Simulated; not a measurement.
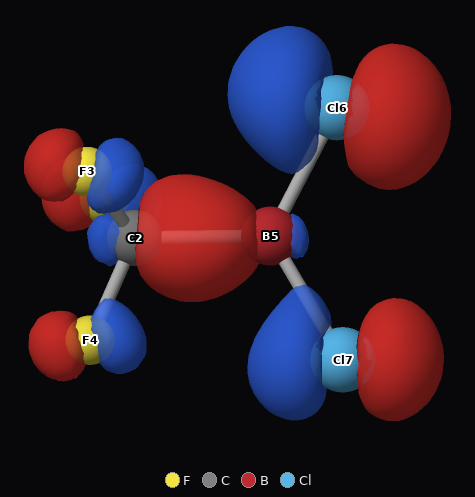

Figure. CBCl2F3 (SMILES FC(F)(F)B(Cl)Cl). The HOMO at ±0.15 Å⁻³ᐟ² (red and blue are the two phases), seen across its widest extent.

Geometry: PBE0-D4/def2-TZVP.

These are results of RKS PBE0-D4/def2-TZVPP, not measurements.

```xyz
7

F    -0.5590   -1.3308    0.9436
C     0.3464   -0.5081    0.3880
F     1.0298    0.0723    1.3871
F     1.2083   -1.2686   -0.2922
B    -0.3939    0.6055   -0.5218
Cl   -1.4838    1.6856    0.2639
Cl   -0.0864    0.6761   -2.2145
```

**Where does this orbital lie, and at what energy?**

It lies mainly on Cl6 (about 35 %), Cl7 (about 20 %), C2 (about 15 %), B5 (about 10 %), F1 (about 5 %) and F3 (about 5 %). Its energy is −9.73 eV.

A run of the PBE0-D4/def2-TZVPP single point behind this (7 atoms in its input) took 3.7 s on 4 threads of Arm Neoverse V1. The host was shared, and the program was a development build.
